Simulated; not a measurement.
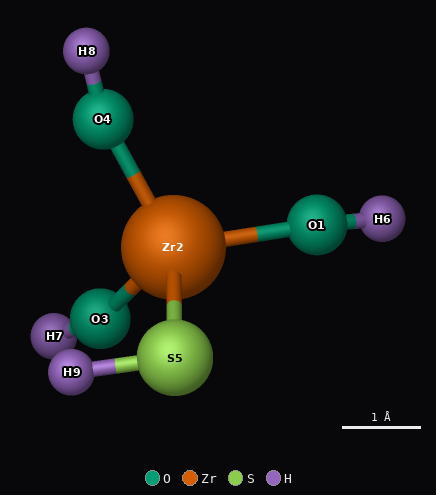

**Figure 1.** The structure as given in the input (ball-and-stick view, seen at a tilt; atoms are numbered from 1 in the order of the input). Sticks mark near contacts. Bond lengths as drawn: H–O 0.95 Å, H–S 1.35 Å, O–Zr 1.91 to 1.92 Å and S–Zr 2.48 Å.

## Single-point calculation of ZrH$_{4}$SO$_{3}$

The run: single-point calculation of ZrH$_{4}$SO$_{3}$, SMILES [OH][Zr]([OH])([OH])[SH]. Method and program: RKS BHLYP/6-311G**.

The geometry comes from this level: PBE0-D4/def2-TZVP.

**Input file**
```yaml
crystal:
  periodic: [false, false, false]
  atoms:
    - {symbol: O, position_ang: [-0.633322, 1.855435, -0.635481]}
    - {symbol: Zr, position_ang: [-0.050958, 0.131625, -0.043461]}
    - {symbol: O, position_ang: [-0.095076, -1.192138, -1.429831]}
    - {symbol: O, position_ang: [-1.092543, -0.492283, 1.440863]}
    - {symbol: S, position_ang: [2.298026, 0.473300, 0.675926]}
    - {symbol: H, position_ang: [-1.012753, 2.571731, -1.135929]}
    - {symbol: H, position_ang: [-0.300707, -1.954972, -1.961214]}
    - {symbol: H, position_ang: [-1.605614, -0.544993, 2.241183]}
    - {symbol: H, position_ang: [2.492956, -0.847705, 0.847944]}
basis:
  gaussian: {orbitals: "6-311G**"}
hamiltonian: {xc: {name: BHLYP}}
```

Run on 4 threads of Arm Neoverse V1, 23 GiB of memory available, shared host.

Launched with:
```bash
dft run in.yaml --threads 4 --pin off --events-out ev --progress --plain --max-ram 10444MiB
```

**What the program printed**
```
Error: [file] can't be read: No such file or directory (os error 2)
```

**Outcome**

| quantity | value |
| --- | --- |
| outcome | refused by the program |

A setting was made wrong on purpose: basis. The program refused the input: “[file] can't be read: No such file or directory (os error 2)”

The run behind this (9 atoms in its input) lasted 0.05 s of wall time on 4 threads of Arm Neoverse V1. The machine was shared, and the program was a development build.
